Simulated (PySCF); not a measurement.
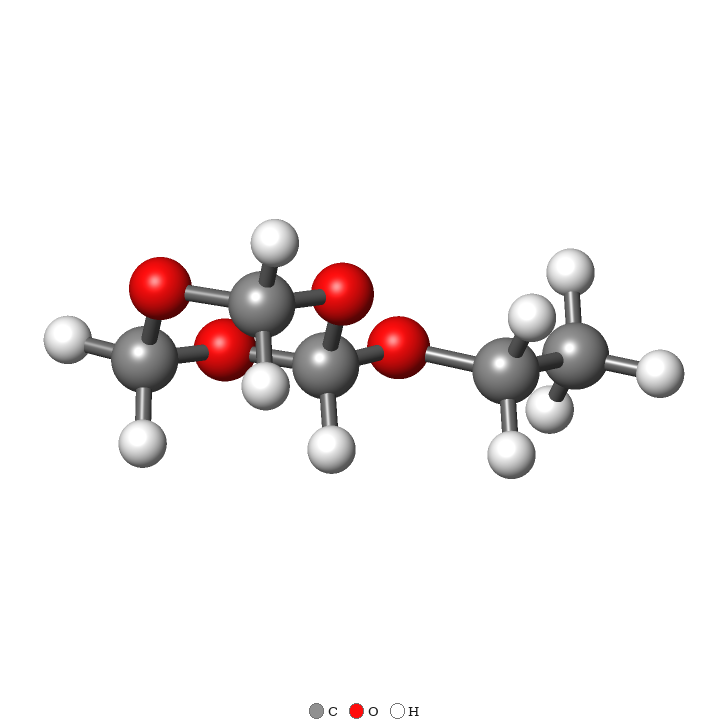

The picture comes from a calculation with PySCF.

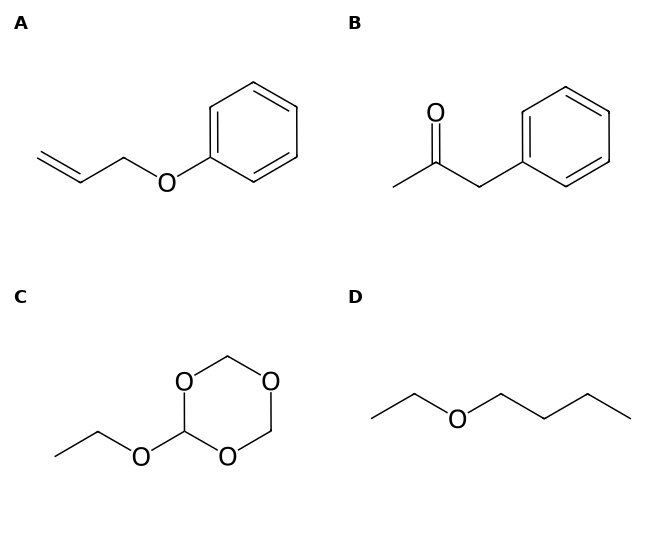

> Which structural formula matches the 3D model?

C, `CCOC1OCOCO1`.

Run times: 4 timed runs behind this (inputs of 19 to 21 atoms) took 51 s to 3.3 min of wall time each, on one thread (processor not recorded).
